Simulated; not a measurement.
# ClF3H2SSi: the cost of one run

All numbers below are computed with an electronic-structure code (RKS PBE0-D4/def2-SVP).

### 1 The structure to begin with

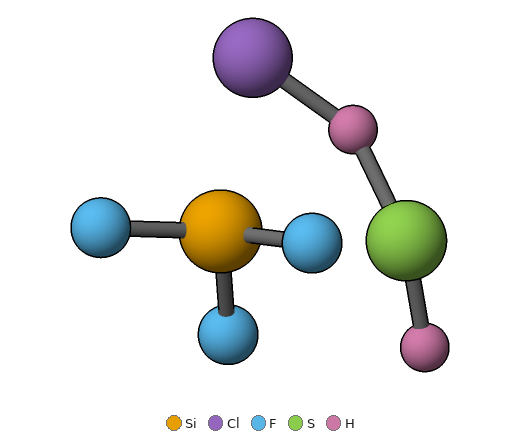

The starting structure, seen from a chosen angle (silicon amber, chlorine purple, fluorine blue, sulfur green, hydrogen pink).

Structure file:

```xyz
8

Si    0.0000    0.0000    0.0000
Cl    0.0000    0.0000    2.4800
F     1.4994    0.0000   -0.5295
F    -0.7489    1.2974   -0.5295
F    -0.7489   -1.2974   -0.5295
S    -2.3345    0.0000    0.7757
H    -3.0901   -0.8728   -0.0163
H    -1.4140    0.0000    2.0048
```

### 2 A restrained relaxation towards end A

Springs on the bonds that form and break draw the guess towards this end; the thresholds are loose.

Input file input.yaml:

```yaml
crystal:
  periodic: [false, false, false]
  atoms:
    - { symbol: Si, position_ang: [0.0, 0.0, 0.0] }
    - { symbol: Cl, position_ang: [0.0, 0.0, 2.48] }
    - { symbol: F, position_ang: [1.4994, 0.0, -0.5295] }
    - { symbol: F, position_ang: [-0.7489, 1.2974, -0.5295] }
    - { symbol: F, position_ang: [-0.7489, -1.2974, -0.5295] }
    - { symbol: S, position_ang: [-2.3345, 0.0, 0.7757] }
    - { symbol: H, position_ang: [-3.0901, -0.8728, -0.0163] }
    - { symbol: H, position_ang: [-1.414, 0.0, 2.0048] }
basis:
  gaussian: { orbitals: def2-SVP }
hamiltonian:
  xc: pbe0
  dispersion: d4
relax:
  f_tol: 0.15
  max_steps: 25
  restrain:
    - { distance: [0, 5], at: 3.36, k: 30.0 }
    - { distance: [7, 1], at: 2.57, k: 30.0 }
    - { distance: [0, 1], at: 2.13, k: 30.0 }
    - { distance: [7, 5], at: 1.4, k: 30.0 }
```

The run is started by

```
dft run input.yaml --threads 2 --pin off --max-ram 3072MiB --backend cpu --events-out ev --progress --plain --runs-dir out
```

**Question.** How long does this run take on 2 threads of Arm Neoverse V1, shared host, and how much memory does it need?

About 31 s, with a peak of 0.25 GiB.
